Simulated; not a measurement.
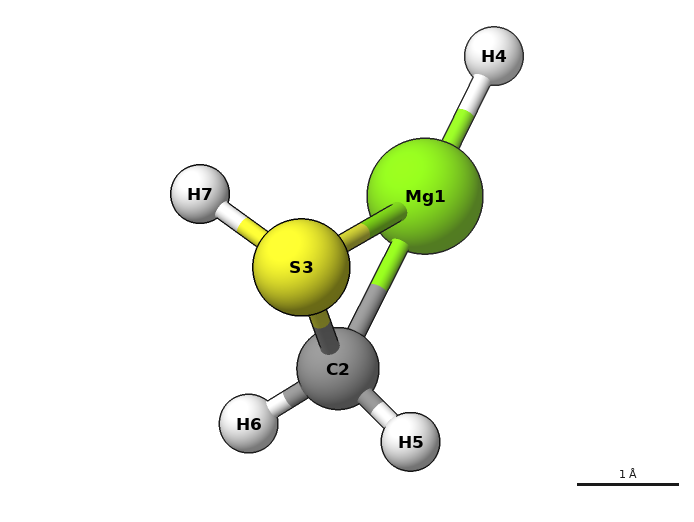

The atoms are numbered. The geometry was computed by an optimisation with PBE0-D4/def2-TZVP. No frequency run is at hand to confirm it as a minimum.

List the bonds and their lengths.

| bond | length (Å) |
| --- | --- |
| Mg1–C2 | 2.076 |
| Mg1–S3 | 2.684 |
| Mg1–H4 | 1.700 |
| C2–S3 | 1.854 |
| C2–H5 | 1.094 |
| C2–H6 | 1.089 |
| S3–H7 | 1.345 |

Time and hardware: the PBE0-D4/def2-TZVP run behind this (7 atoms in its input) took 14 s (wall time) on 2 threads of Arm Neoverse V2. The host was shared, and the program was a development build.
